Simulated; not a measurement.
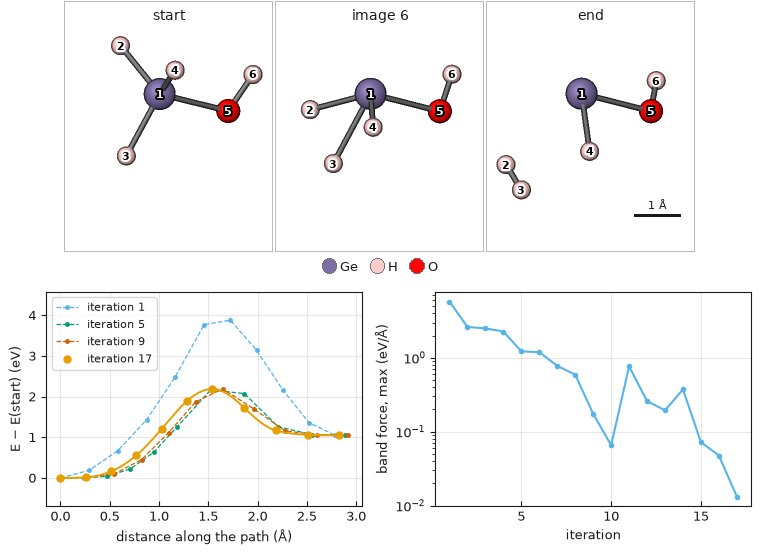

A search for the minimum-energy path of GeH₄O by the nudged elastic band. Images are numbered from 0 (start) to 10 (end). The plot follows the band through its iterations. Style: ball-and-stick. Shown from a free direction.

Method: RKS PBE-D4/def2-SVP. Set-up: 9 movable images; climbing image; force threshold 0.03 eV/Å; iteration limit 60; starting path through a guess of the saddle point.

### Judge this run.

The result is final at these settings. The band converged in 17 iterations. The largest component of the band force went from 5.8 to 0.013 eV/Å. The climbing image converged on the top of the path. Its vibrational analysis gives one imaginary mode (1106i cm⁻¹), as a transition state must have. The first iteration put the highest image at 3.88 eV. Forward barrier 2.19 eV, backward barrier 1.14 eV, with image 6 at the top; the reaction energy is +1.05 eV.

Cost: 2.5 min on 1 thread of Arm Neoverse V2, with other jobs on the host, peak memory 0.11 GiB.
